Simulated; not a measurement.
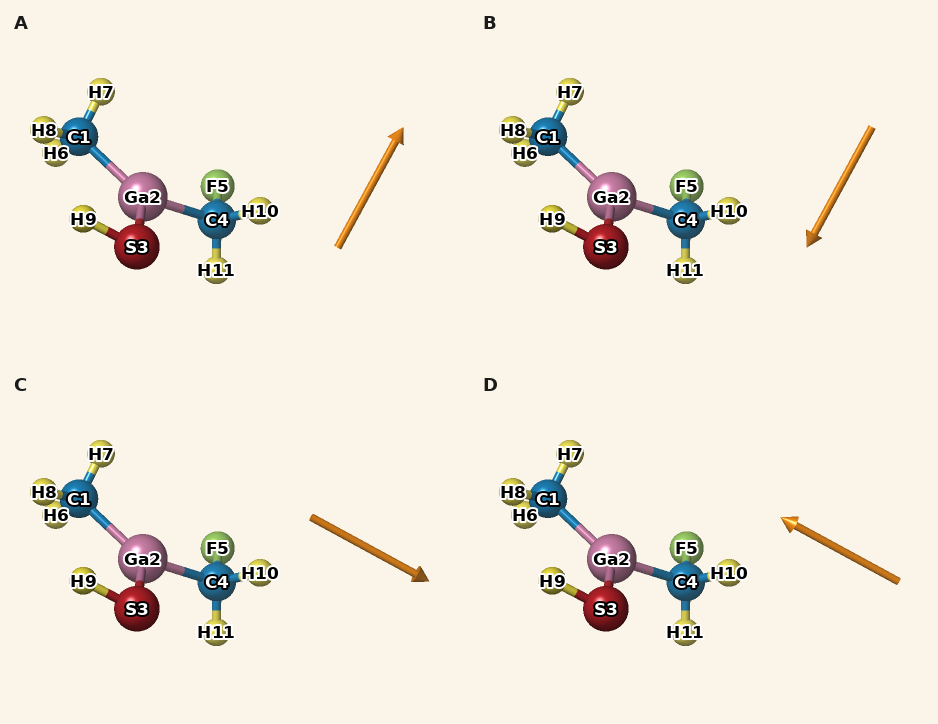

The same molecule four times, each with an arrow. The computed structure is the end point of a PBE-D4/def2-SVP optimisation. No frequency run is at hand to confirm it as a minimum. Method: RKS PBE-D4/def2-SVP.

**Which arrow points along the dipole moment, from the negative to the positive end?**

D. The dipole moment is 1.10 D; it points from the side of H10, H11 to the side of H8 (the outermost atoms at the two ends).

Time and hardware: the run behind this (11 atoms in its input) took 41 s of wall time on 4 threads of Arm Neoverse V2. The host was shared, so the time is rough. The program was a development build.
